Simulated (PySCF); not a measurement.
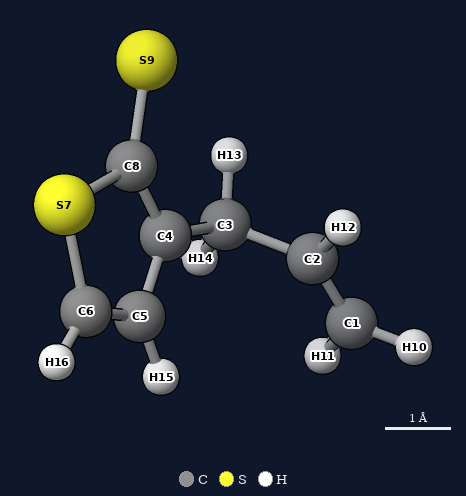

*The input geometry (ball-and-stick view, seen at a tilt; atoms are numbered from 1 in the order of the input).*

Bond lengths as drawn: C–C 1.32 to 1.50 Å, C–H 1.07 to 1.10 Å and C–S 1.68 to 1.78 Å.

**NMR shielding calculation, with input and output: C7H7S2 (charge −1)**

- system: C7H7S2, charge −1
- method: GIAO PBE0/pcSseg-1 NMR shielding, non-relativistic, gas phase (PySCF 2.14.0)

The geometry comes from this level: GFN2-xTB. It belongs to a series of runs on one base structure; here: H on C replaced by allyl. Figures and captions count atoms from 1; the log counts them from 0 in places.

## Input file
```
{"job": {"kind": "nmr", "xc": "PBE0", "basis": "pcSseg-1"}, "charge": -1, "multiplicity": 1}
C      2.604005    -0.756828     0.135154
C      1.640654    -0.074608     0.730718
C      0.736281     0.898752     0.055461
C     -0.687969     0.427278     0.154605
C     -1.168124    -0.747243    -0.459259
C     -2.482536    -0.991340    -0.231427
S     -3.192984     0.238980     0.768596
C     -1.642499     1.109000     0.883653
S     -1.469371     2.534714     1.753706
H      3.214255    -1.476707     0.659082
H      2.826538    -0.623547    -0.912834
H      1.431515    -0.232763     1.781599
H      0.787221     1.867539     0.563357
H      1.030667     1.027912    -0.992195
H     -0.539576    -1.391096    -1.056663
H     -3.095676    -1.801099    -0.577481
```

The first line tells a small driver script what to run in PySCF; the rest is the geometry in Å.

Run as:
```bash
OMP_NUM_THREADS=1 python <driver script> task.json out
```

## What the program printed
```
coarse grid: 15192 points
cycle   1  E = -1066.5426862714  dE =  1.455e+00  |g| = 5.113e-01  |ddm| = 4.175e+00
cycle   2  E = -1066.5235260663  dE =  1.916e-02  |g| = 5.966e-01  |ddm| = 1.896e+00
cycle   3  E = -1066.6249604814  dE = -1.014e-01  |g| = 1.621e-01  |ddm| = 1.140e+00
cycle   4  E = -1066.6317817651  dE = -6.821e-03  |g| = 5.213e-02  |ddm| = 2.307e-01
cycle   5  E = -1066.6323710566  dE = -5.893e-04  |g| = 2.023e-02  |ddm| = 8.246e-02
cycle   6  E = -1066.6324799086  dE = -1.089e-04  |g| = 5.022e-03  |ddm| = 3.957e-02
cycle   7  E = -1066.6324851383  dE = -5.230e-06  |g| = 2.308e-03  |ddm| = 8.998e-03
final grid: 139552 points
cycle   8  E = -1066.6920911291  dE = -2.416e-05  |g| = 1.156e-02  |ddm| = 3.833e-02
cycle   9  E = -1066.6920400851  dE =  5.104e-05  |g| = 1.783e-02  |ddm| = 3.616e-02
cycle  10  E = -1066.6921235562  dE = -8.347e-05  |g| = 2.444e-03  |ddm| = 2.700e-02
cycle  11  E = -1066.6921251072  dE = -1.551e-06  |g| = 4.443e-04  |ddm| = 3.604e-03
cycle  12  E = -1066.6921251527  dE = -4.550e-08  |g| = 1.856e-04  |ddm| = 7.339e-04
cycle  13  E = -1066.6921251620  dE = -9.334e-09  |g| = 4.286e-05  |ddm| = 2.692e-04
cycle  14  E = -1066.6921251624  dE = -3.970e-10  |g| = 2.143e-05  |ddm| = 7.654e-05
```

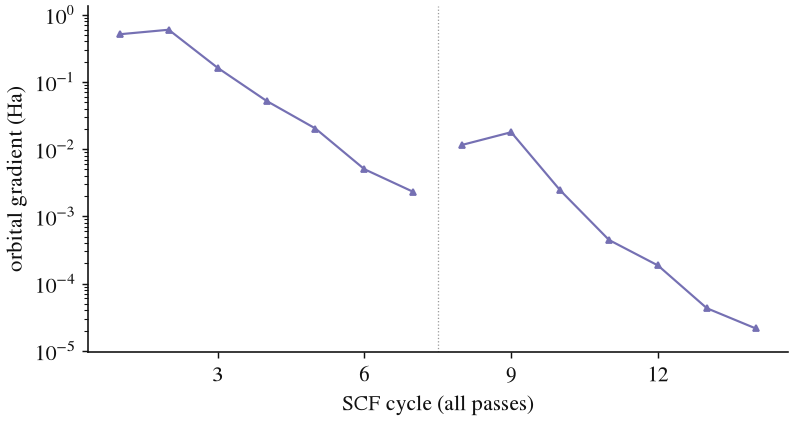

*Convergence of the self-consistent field: orbital gradient against the SCF cycle. The dotted line marks the change from a coarse to the final integration grid.*

The first 7 cycles use a coarse grid, the final grid takes over at cycle 8, and the field converges after 14 cycles in all.

```
converged SCF energy = -1066.6921251624

GIAO shielding tensors (ppm)
atom      isotropic    diamagn.    paramagn.     s11        s22        s33       span
  0 C       80.177     254.146    -173.968    -22.754    108.461    154.825    177.579
  1 C       29.844     254.599    -224.755   -104.330     35.484    158.377    262.707
  2 C      145.983     243.255     -97.272    129.532    145.041    163.374     33.842
  3 C       61.539     256.210    -194.671    -15.245     67.206    132.655    147.900
  4 C       57.111     248.241    -191.130    -27.964     56.317    142.979    170.944
  5 C       79.463     259.390    -179.927      2.154     92.138    144.097    141.943
  6 S      256.610    1056.437    -799.827     22.189    365.734    381.908    359.719
  7 C        1.977     256.614    -254.637    -66.747     -6.471     79.148    145.895
  8 S      499.844    1057.179    -557.335    284.436    481.206    733.890    449.453
  9 H       27.285      29.657      -2.372     24.047     26.069     31.738      7.691
 10 H       27.010      32.146      -5.137     23.446     26.496     31.087      7.641
 11 H       25.537      31.413      -5.875     21.258     25.248     30.106      8.848
 12 H       26.778      28.989      -2.212     21.721     26.291     32.321     10.600
 13 H       29.246      31.284      -2.038     25.733     28.011     33.995      8.263
 14 H       25.470      33.003      -7.533     22.384     25.253     28.774      6.391
 15 H       26.512      32.139      -5.627     23.727     25.690     30.119      6.392
```

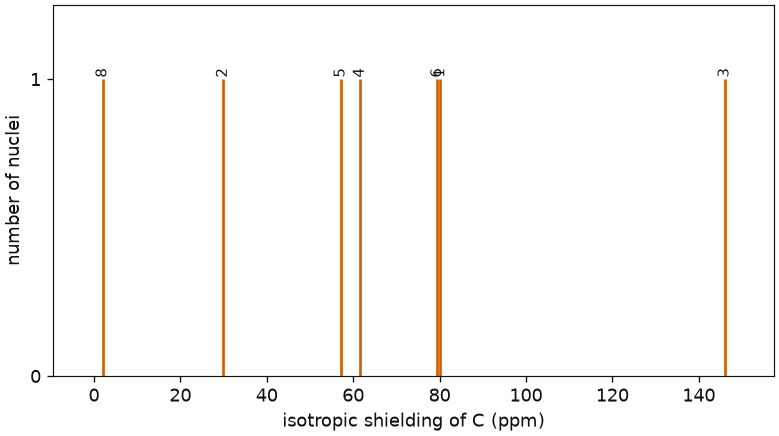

*Isotropic shieldings of the carbon nuclei in this fixed geometry, labelled by atom number; shielding grows to the right, so chemical shift grows to the left.*

The least shielded is C8 (2.0 ppm), the most shielded C3 (146.0 ppm).

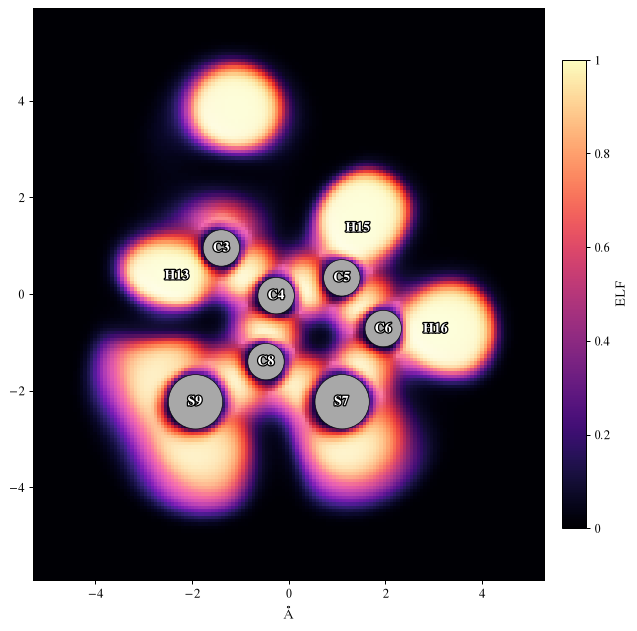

*Electron localisation function on the plane of atoms C4, C8 and S9. Grey discs, where drawn, cover atomic cores.*

The section cuts through C, S and H sites. C–S (1.68 Å): the ELF peaks at about 0.90 between the atoms, which marks localised, shared-pair bonding. C–H (1.07 Å): the ELF climbs to about 1 towards the hydrogen, as it does in any bond to H (a covalent bond by its length). C–C (1.38 Å): the ELF peaks at about 0.95 between the atoms, which marks localised, shared-pair bonding. C–C (1.50 Å): the ELF peaks at about 0.95 between the atoms (localised, shared-pair bonding). C–S (1.74 Å): the ELF peaks at about 0.90 between the atoms (localised, shared-pair bonding).

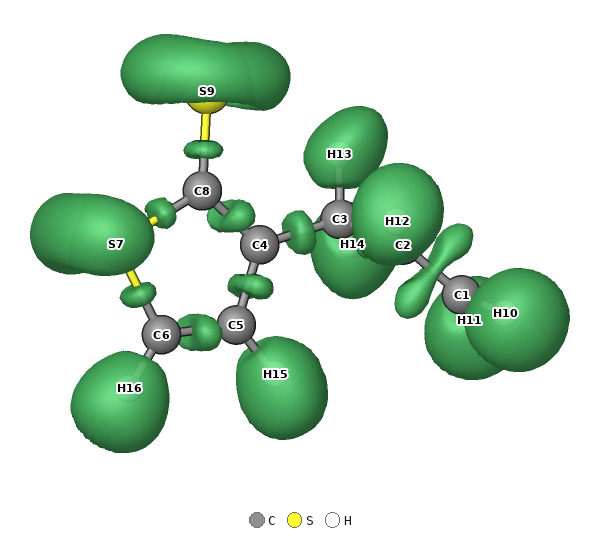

*Isosurface of the ELF at 0.85 (green), seen face on. Core shells and regions of very low density are left out.*

Profiles from the grid: C–C (1.32 Å): the ELF peaks at about 0.90 between the atoms; a multiple bond by its length, whose ELF region spreads away from the axis. C–S (1.68 Å): the ELF peaks at about 0.90 between the atoms (a covalent bond).

## Summary

| quantity | value |
| --- | --- |
| outcome | converged |
| total energy | −1066.692125 hartree |
| HOMO | −0.39 eV |
| LUMO | 3.71 eV |
| isotropic shielding, C | 2.0 to 146.0 ppm |
| isotropic shielding, S | 256.6 to 499.8 ppm |
| isotropic shielding, H | 25.5 to 29.2 ppm |
| hardware | 1 CPU thread, shared host |
| wall time | 2.5 min |
| peak memory | 0.91 GiB |

Hardware: one thread of Intel Xeon at 2.5 GHz. The machine was shared with other jobs.
